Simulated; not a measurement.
Molecular dynamics, with input and output: CH$_{8}$OSSi$_{2}$ (part 1 of 3)

CH$_{8}$OSSi$_{2}$, computed with RKS revPBE/cc-pVDZ.

It belongs to a series of runs on one base structure; here: dynamics from the highest image of the converged band. Figures and captions count atoms from 1; the log counts them from 0 in places.

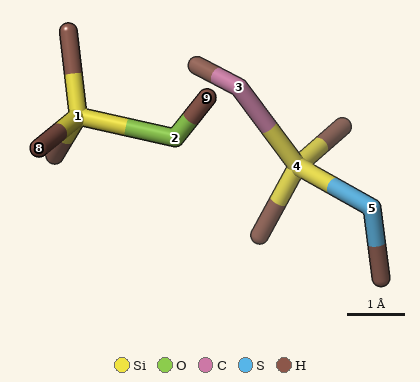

*The starting structure (stick view, seen at a tilt; atoms are numbered from 1 in the order of the input).*

Bond lengths as drawn: C–H 1.12 Å, C–Si 1.89 Å, H–O 1.01 Å, H–S 1.37 Å, H–Si 1.50 to 1.52 Å, O–Si 1.77 Å and S–Si 2.20 Å.

## Input
```yaml
crystal:
  periodic: [false, false, false]
  atoms:
    - { symbol: Si, position_ang: [-2.354226, -0.081408, -0.727574] }
    - { symbol: O, position_ang: [-0.907343, 0.615326, 0.005429] }
    - { symbol: C, position_ang: [0.670115, 0.261336, -0.87965] }
    - { symbol: Si, position_ang: [1.791124, -0.387268, 0.490839] }
    - { symbol: S, position_ang: [2.263521, 1.322703, 1.791458] }
    - { symbol: H, position_ang: [-2.271567, -1.546132, -0.414085] }
    - { symbol: H, position_ang: [-2.343921, 0.184352, -2.208621] }
    - { symbol: H, position_ang: [-3.531984, 0.57631, -0.060861] }
    - { symbol: H, position_ang: [-0.514918, 1.418381, -0.472517] }
    - { symbol: H, position_ang: [0.341678, -0.573473, -1.551256] }
    - { symbol: H, position_ang: [3.023947, -0.867689, -0.255779] }
    - { symbol: H, position_ang: [1.326724, -1.508579, 1.40841] }
    - { symbol: H, position_ang: [2.52735, 0.551342, 2.889109] }
basis:
  gaussian: { orbitals: cc-pVDZ }
hamiltonian:
  xc: revpbe
md:
  timestep: 0.5
  n_steps: 200
  ensemble: nve
  temperature: 300.0
  initial_velocities: maxwell_boltzmann
  seed: 8797
```

Hardware: 2 threads of Intel Xeon (Sapphire Rapids), 16 GiB of memory available, shared host.

Command:
```bash
dft run input.yaml --threads 2 --pin off --max-ram 3072MiB --backend cpu --events-out ev --progress --plain --runs-dir out
```

## What the program printed
```
Engine: dft, x86_64-unknown-linux-gnu
Functional definition: revPBE
  parameter kappa = 1.245
  parameter beta = 0.06672455060314922
  exchange = pbe_x(kappa = kappa, mu = beta*pi^2/3)
  correlation = pbe_c(beta = beta)
1506 factors; their error is unknown
mean field evaluation 1: about -29791.1297 eV, gradient 4.6e1 eV
mean field evaluation 2: about -29772.4545 eV, gradient 9.1e1 eV
mean field evaluation 4: about -29796.0511 eV, gradient 9.6e0 eV
mean field evaluation 8: about -29796.2681 eV, gradient 1.9e-1 eV
mean field evaluation 16: about -29796.2220 eV, gradient 9.3e-5 eV
mean field -29796.22204163 eV, -1094.9909634254 hartree, gradient 1.8e-5 eV, S^2 0.000000; 0 other end points of the search recorded, 0 dependent functions left out
the calculation of the forces begins
reference -29796.22209718 eV, -1094.9909654665 hartree; 33, 33 occupied and 89, 89 virtual orbitals, 1506 factors
md step     0: t =     0.00 fs  T =   300.0 K  F+E_penalty+E_count = -29796.22204163 eV  E_kin = 0.426558 eV  conserved = -29795.79548364 eV  (28 SCF iters)
these checks for a lower state are left out or cut short: starts, cluster_reference, orbital_swaps, neighbouring_geometries, increment
1506 factors; their error is unknown
mean field -29796.21473520 eV, -1094.9906949188 hartree, gradient 1.9e-5 eV, S^2 0.000000; 0 other end points of the search recorded, 0 dependent functions left out
the calculation of the forces begins
reference -29796.21479077 eV, -1094.9906969610 hartree; 33, 33 occupied and 89, 89 virtual orbitals, 1506 factors
md step     1: t =     0.50 fs  T =   294.9 K  F+E_penalty+E_count = -29796.21473520 eV  E_kin = 0.419331 eV  conserved = -29795.79540458 eV  (31 SCF iters)
[... from here on the SCF iterations and repeated set-up lines of each step are left out, up to the last step ...]
md step     2: t =     1.00 fs  T =   281.2 K  F+E_penalty+E_count = -29796.19499884 eV  E_kin = 0.399894 eV  conserved = -29795.79510453 eV  (31 SCF iters)
md step     3: t =     1.50 fs  T =   262.3 K  F+E_penalty+E_count = -29796.16768914 eV  E_kin = 0.373018 eV  conserved = -29795.79467079 eV  (31 SCF iters)
md step     4: t =     2.00 fs  T =   243.0 K  F+E_penalty+E_count = -29796.13971009 eV  E_kin = 0.345471 eV  conserved = -29795.79423877 eV  (31 SCF iters)
md step     5: t =     2.50 fs  T =   227.8 K  F+E_penalty+E_count = -29796.11789122 eV  E_kin = 0.323942 eV  conserved = -29795.79394952 eV  (31 SCF iters)
md step     6: t =     3.00 fs  T =   220.1 K  F+E_penalty+E_count = -29796.10680198 eV  E_kin = 0.312907 eV  conserved = -29795.79389477 eV  (31 SCF iters)
md step     7: t =     3.50 fs  T =   220.3 K  F+E_penalty+E_count = -29796.10733658 eV  E_kin = 0.313257 eV  conserved = -29795.79407981 eV  (31 SCF iters)
md step     8: t =     4.00 fs  T =   226.6 K  F+E_penalty+E_count = -29796.11662124 eV  E_kin = 0.322191 eV  conserved = -29795.79443028 eV  (31 SCF iters)
md step     9: t =     4.50 fs  T =   235.1 K  F+E_penalty+E_count = -29796.12915746 eV  E_kin = 0.334326 eV  conserved = -29795.79483150 eV  (31 SCF iters)
md step    10: t =     5.00 fs  T =   241.6 K  F+E_penalty+E_count = -29796.13863316 eV  E_kin = 0.343469 eV  conserved = -29795.79516449 eV  (30 SCF iters)
md step    11: t =     5.50 fs  T =   242.3 K  F+E_penalty+E_count = -29796.13984139 eV  E_kin = 0.344519 eV  conserved = -29795.79532205 eV  (30 SCF iters)
md step    12: t =     6.00 fs  T =   235.7 K  F+E_penalty+E_count = -29796.13039638 eV  E_kin = 0.335171 eV  conserved = -29795.79522510 eV  (30 SCF iters)
md step    13: t =     6.50 fs  T =   223.0 K  F+E_penalty+E_count = -29796.11191982 eV  E_kin = 0.317051 eV  conserved = -29795.79486834 eV  (30 SCF iters)
md step    14: t =     7.00 fs  T =   207.9 K  F+E_penalty+E_count = -29796.08999480 eV  E_kin = 0.295616 eV  conserved = -29795.79437891 eV  (30 SCF iters)
md step    15: t =     7.50 fs  T =   195.6 K  F+E_penalty+E_count = -29796.07212369 eV  E_kin = 0.278123 eV  conserved = -29795.79400094 eV  (31 SCF iters)
md step    16: t =     8.00 fs  T =   190.0 K  F+E_penalty+E_count = -29796.06404963 eV  E_kin = 0.270099 eV  conserved = -29795.79395108 eV  (30 SCF iters)
md step    17: t =     8.50 fs  T =   191.5 K  F+E_penalty+E_count = -29796.06658931 eV  E_kin = 0.272344 eV  conserved = -29795.79424545 eV  (31 SCF iters)
md step    18: t =     9.00 fs  T =   197.4 K  F+E_penalty+E_count = -29796.07540755 eV  E_kin = 0.280720 eV  conserved = -29795.79468803 eV  (30 SCF iters)
md step    19: t =     9.50 fs  T =   203.1 K  F+E_penalty+E_count = -29796.08388553 eV  E_kin = 0.288849 eV  conserved = -29795.79503650 eV  (31 SCF iters)
md step    20: t =    10.00 fs  T =   205.1 K  F+E_penalty+E_count = -29796.08674006 eV  E_kin = 0.291576 eV  conserved = -29795.79516439 eV  (31 SCF iters)
md step    21: t =    10.50 fs  T =   201.8 K  F+E_penalty+E_count = -29796.08203149 eV  E_kin = 0.286946 eV  conserved = -29795.79508512 eV  (31 SCF iters)
md step    22: t =    11.00 fs  T =   194.3 K  F+E_penalty+E_count = -29796.07108828 eV  E_kin = 0.276208 eV  conserved = -29795.79487986 eV  (30 SCF iters)
md step    23: t =    11.50 fs  T =   184.8 K  F+E_penalty+E_count = -29796.05732002 eV  E_kin = 0.262692 eV  conserved = -29795.79462770 eV  (30 SCF iters)
md step    24: t =    12.00 fs  T =   176.2 K  F+E_penalty+E_count = -29796.04495482 eV  E_kin = 0.250571 eV  conserved = -29795.79438406 eV  (30 SCF iters)
md step    25: t =    12.50 fs  T =   171.5 K  F+E_penalty+E_count = -29796.03806727 eV  E_kin = 0.243869 eV  conserved = -29795.79419807 eV  (30 SCF iters)
md step    26: t =    13.00 fs  T =   172.7 K  F+E_penalty+E_count = -29796.03970424 eV  E_kin = 0.245572 eV  conserved = -29795.79413186 eV  (31 SCF iters)
md step    27: t =    13.50 fs  T =   180.5 K  F+E_penalty+E_count = -29796.05088282 eV  E_kin = 0.256635 eV  conserved = -29795.79424821 eV  (31 SCF iters)
md step    28: t =    14.00 fs  T =   193.5 K  F+E_penalty+E_count = -29796.06968501 eV  E_kin = 0.275127 eV  conserved = -29795.79455809 eV  (31 SCF iters)
md step    29: t =    14.50 fs  T =   208.3 K  F+E_penalty+E_count = -29796.09120097 eV  E_kin = 0.296232 eV  conserved = -29795.79496899 eV  (31 SCF iters)
md step    30: t =    15.00 fs  T =   220.7 K  F+E_penalty+E_count = -29796.10903636 eV  E_kin = 0.313745 eV  conserved = -29795.79529156 eV  (31 SCF iters)
md step    31: t =    15.50 fs  T =   227.1 K  F+E_penalty+E_count = -29796.11819947 eV  E_kin = 0.322860 eV  conserved = -29795.79533916 eV  (31 SCF iters)
md step    32: t =    16.00 fs  T =   227.0 K  F+E_penalty+E_count = -29796.11784856 eV  E_kin = 0.322774 eV  conserved = -29795.79507428 eV  (30 SCF iters)
md step    33: t =    16.50 fs  T =   223.0 K  F+E_penalty+E_count = -29796.11177943 eV  E_kin = 0.317103 eV  conserved = -29795.79467657 eV  (30 SCF iters)
md step    34: t =    17.00 fs  T =   219.0 K  F+E_penalty+E_count = -29796.10575836 eV  E_kin = 0.311333 eV  conserved = -29795.79442527 eV  (30 SCF iters)
md step    35: t =    17.50 fs  T =   217.3 K  F+E_penalty+E_count = -29796.10346293 eV  E_kin = 0.308998 eV  conserved = -29795.79446521 eV  (30 SCF iters)
md step    36: t =    18.00 fs  T =   217.8 K  F+E_penalty+E_count = -29796.10435548 eV  E_kin = 0.309661 eV  conserved = -29795.79469475 eV  (30 SCF iters)
md step    37: t =    18.50 fs  T =   218.2 K  F+E_penalty+E_count = -29796.10508925 eV  E_kin = 0.310199 eV  conserved = -29795.79488996 eV  (30 SCF iters)
md step    38: t =    19.00 fs  T =   216.5 K  F+E_penalty+E_count = -29796.10274983 eV  E_kin = 0.307846 eV  conserved = -29795.79490372 eV  (30 SCF iters)
md step    39: t =    19.50 fs  T =   212.6 K  F+E_penalty+E_count = -29796.09708527 eV  E_kin = 0.302342 eV  conserved = -29795.79474308 eV  (30 SCF iters)
md step    40: t =    20.00 fs  T =   208.2 K  F+E_penalty+E_count = -29796.09050237 eV  E_kin = 0.295990 eV  conserved = -29795.79451250 eV  (31 SCF iters)
md step    41: t =    20.50 fs  T =   205.5 K  F+E_penalty+E_count = -29796.08654074 eV  E_kin = 0.292213 eV  conserved = -29795.79432805 eV  (31 SCF iters)
md step    42: t =    21.00 fs  T =   206.6 K  F+E_penalty+E_count = -29796.08808931 eV  E_kin = 0.293823 eV  conserved = -29795.79426596 eV  (31 SCF iters)
md step    43: t =    21.50 fs  T =   212.3 K  F+E_penalty+E_count = -29796.09615769 eV  E_kin = 0.301806 eV  conserved = -29795.79435214 eV  (31 SCF iters)
md step    44: t =    22.00 fs  T =   221.4 K  F+E_penalty+E_count = -29796.10943093 eV  E_kin = 0.314863 eV  conserved = -29795.79456819 eV  (31 SCF iters)
md step    45: t =    22.50 fs  T =   231.9 K  F+E_penalty+E_count = -29796.12454583 eV  E_kin = 0.329686 eV  conserved = -29795.79485991 eV  (31 SCF iters)
md step    46: t =    23.00 fs  T =   240.4 K  F+E_penalty+E_count = -29796.13696203 eV  E_kin = 0.341818 eV  conserved = -29795.79514437 eV  (31 SCF iters)
md step    47: t =    23.50 fs  T =   244.0 K  F+E_penalty+E_count = -29796.14229590 eV  E_kin = 0.346975 eV  conserved = -29795.79532074 eV  (31 SCF iters)
md step    48: t =    24.00 fs  T =   241.0 K  F+E_penalty+E_count = -29796.13791033 eV  E_kin = 0.342615 eV  conserved = -29795.79529522 eV  (31 SCF iters)
md step    49: t =    24.50 fs  T =   231.6 K  F+E_penalty+E_count = -29796.12434582 eV  E_kin = 0.329320 eV  conserved = -29795.79502545 eV  (30 SCF iters)
md step    50: t =    25.00 fs  T =   218.9 K  F+E_penalty+E_count = -29796.10588280 eV  E_kin = 0.311303 eV  conserved = -29795.79457978 eV  (30 SCF iters)
md step    51: t =    25.50 fs  T =   207.6 K  F+E_penalty+E_count = -29796.08937518 eV  E_kin = 0.295212 eV  conserved = -29795.79416303 eV  (30 SCF iters)
md step    52: t =    26.00 fs  T =   201.9 K  F+E_penalty+E_count = -29796.08108837 eV  E_kin = 0.287057 eV  conserved = -29795.79403146 eV  (30 SCF iters)
md step    53: t =    26.50 fs  T =   203.0 K  F+E_penalty+E_count = -29796.08291114 eV  E_kin = 0.288611 eV  conserved = -29795.79430016 eV  (30 SCF iters)
md step    54: t =    27.00 fs  T =   208.1 K  F+E_penalty+E_count = -29796.09072222 eV  E_kin = 0.295903 eV  conserved = -29795.79481943 eV  (30 SCF iters)
md step    55: t =    27.50 fs  T =   211.9 K  F+E_penalty+E_count = -29796.09661665 eV  E_kin = 0.301338 eV  conserved = -29795.79527896 eV  (30 SCF iters)
md step    56: t =    28.00 fs  T =   209.6 K  F+E_penalty+E_count = -29796.09348879 eV  E_kin = 0.298045 eV  conserved = -29795.79544338 eV  (30 SCF iters)
md step    57: t =    28.50 fs  T =   199.3 K  F+E_penalty+E_count = -29796.07863072 eV  E_kin = 0.283353 eV  conserved = -29795.79527749 eV  (30 SCF iters)
md step    58: t =    29.00 fs  T =   182.5 K  F+E_penalty+E_count = -29796.05441080 eV  E_kin = 0.259508 eV  conserved = -29795.79490232 eV  (30 SCF iters)
md step    59: t =    29.50 fs  T =   163.2 K  F+E_penalty+E_count = -29796.02654672 eV  E_kin = 0.232064 eV  conserved = -29795.79448298 eV  (31 SCF iters)
md step    60: t =    30.00 fs  T =   145.9 K  F+E_penalty+E_count = -29796.00157852 eV  E_kin = 0.207427 eV  conserved = -29795.79415172 eV  (31 SCF iters)
md step    61: t =    30.50 fs  T =   134.2 K  F+E_penalty+E_count = -29795.98474557 eV  E_kin = 0.190760 eV  conserved = -29795.79398597 eV  (31 SCF iters)
md step    62: t =    31.00 fs  T =   129.9 K  F+E_penalty+E_count = -29795.97868710 eV  E_kin = 0.184672 eV  conserved = -29795.79401558 eV  (31 SCF iters)
md step    63: t =    31.50 fs  T =   132.7 K  F+E_penalty+E_count = -29795.98291866 eV  E_kin = 0.188685 eV  conserved = -29795.79423345 eV  (31 SCF iters)
md step    64: t =    32.00 fs  T =   140.2 K  F+E_penalty+E_count = -29795.99395459 eV  E_kin = 0.199359 eV  conserved = -29795.79459574 eV  (31 SCF iters)
md step    65: t =    32.50 fs  T =   148.4 K  F+E_penalty+E_count = -29796.00606918 eV  E_kin = 0.211056 eV  conserved = -29795.79501300 eV  (31 SCF iters)
md step    66: t =    33.00 fs  T =   152.9 K  F+E_penalty+E_count = -29796.01279819 eV  E_kin = 0.217452 eV  conserved = -29795.79534622 eV  (31 SCF iters)
md step    67: t =    33.50 fs  T =   150.3 K  F+E_penalty+E_count = -29796.00916683 eV  E_kin = 0.213731 eV  conserved = -29795.79543612 eV  (31 SCF iters)
md step    68: t =    34.00 fs  T =   139.9 K  F+E_penalty+E_count = -29795.99411382 eV  E_kin = 0.198927 eV  conserved = -29795.79518637 eV  (31 SCF iters)
md step    69: t =    34.50 fs  T =   124.6 K  F+E_penalty+E_count = -29795.97181567 eV  E_kin = 0.177146 eV  conserved = -29795.79467008 eV  (31 SCF iters)
md step    70: t =    35.00 fs  T =   109.9 K  F+E_penalty+E_count = -29795.95040651 eV  E_kin = 0.156258 eV  conserved = -29795.79414858 eV  (31 SCF iters)
md step    71: t =    35.50 fs  T =   101.3 K  F+E_penalty+E_count = -29795.93797734 eV  E_kin = 0.144064 eV  conserved = -29795.79391358 eV  (31 SCF iters)
md step    72: t =    36.00 fs  T =   101.4 K  F+E_penalty+E_count = -29795.93822183 eV  E_kin = 0.144158 eV  conserved = -29795.79406410 eV  (31 SCF iters)
md step    73: t =    36.50 fs  T =   108.6 K  F+E_penalty+E_count = -29795.94892305 eV  E_kin = 0.154471 eV  conserved = -29795.79445239 eV  (31 SCF iters)
md step    74: t =    37.00 fs  T =   119.0 K  F+E_penalty+E_count = -29795.96407835 eV  E_kin = 0.169237 eV  conserved = -29795.79484165 eV  (31 SCF iters)
md step    75: t =    37.50 fs  T =   128.3 K  F+E_penalty+E_count = -29795.97747031 eV  E_kin = 0.182396 eV  conserved = -29795.79507459 eV  (31 SCF iters)
md step    76: t =    38.00 fs  T =   133.7 K  F+E_penalty+E_count = -29795.98518413 eV  E_kin = 0.190069 eV  conserved = -29795.79511484 eV  (31 SCF iters)
md step    77: t =    38.50 fs  T =   134.6 K  F+E_penalty+E_count = -29795.98631350 eV  E_kin = 0.191312 eV  conserved = -29795.79500138 eV  (31 SCF iters)
md step    78: t =    39.00 fs  T =   132.0 K  F+E_penalty+E_count = -29795.98242780 eV  E_kin = 0.187626 eV  conserved = -29795.79480167 eV  (30 SCF iters)
md step    79: t =    39.50 fs  T =   128.0 K  F+E_penalty+E_count = -29795.97651756 eV  E_kin = 0.181929 eV  conserved = -29795.79458820 eV  (31 SCF iters)
md step    80: t =    40.00 fs  T =   124.8 K  F+E_penalty+E_count = -29795.97182486 eV  E_kin = 0.177397 eV  conserved = -29795.79442794 eV  (31 SCF iters)
md step    81: t =    40.50 fs  T =   124.1 K  F+E_penalty+E_count = -29795.97076646 eV  E_kin = 0.176394 eV  conserved = -29795.79437234 eV  (31 SCF iters)
md step    82: t =    41.00 fs  T =   126.4 K  F+E_penalty+E_count = -29795.97413105 eV  E_kin = 0.179688 eV  conserved = -29795.79444332 eV  (31 SCF iters)
md step    83: t =    41.50 fs  T =   130.9 K  F+E_penalty+E_count = -29795.98077175 eV  E_kin = 0.186155 eV  conserved = -29795.79461681 eV  (31 SCF iters)
md step    84: t =    42.00 fs  T =   135.9 K  F+E_penalty+E_count = -29795.98803260 eV  E_kin = 0.193219 eV  conserved = -29795.79481314 eV  (31 SCF iters)
md step    85: t =    42.50 fs  T =   139.3 K  F+E_penalty+E_count = -29795.99302499 eV  E_kin = 0.198113 eV  conserved = -29795.79491171 eV  (31 SCF iters)
md step    86: t =    43.00 fs  T =   140.4 K  F+E_penalty+E_count = -29795.99446072 eV  E_kin = 0.199648 eV  conserved = -29795.79481318 eV  (31 SCF iters)
md step    87: t =    43.50 fs  T =   140.3 K  F+E_penalty+E_count = -29795.99405183 eV  E_kin = 0.199513 eV  conserved = -29795.79453840 eV  (31 SCF iters)
md step    88: t =    44.00 fs  T =   141.9 K  F+E_penalty+E_count = -29795.99605180 eV  E_kin = 0.201776 eV  conserved = -29795.79427559 eV  (31 SCF iters)
md step    89: t =    44.50 fs  T =   147.8 K  F+E_penalty+E_count = -29796.00437872 eV  E_kin = 0.210107 eV  conserved = -29795.79427142 eV  (31 SCF iters)
```

The revPBE/cc-pVDZ dynamics run behind this (13 atoms in its input) needed 6.7 min (wall time) on 2 threads of Intel Xeon Platinum 8488C (Sapphire Rapids). The machine was shared, and the program was a development build.
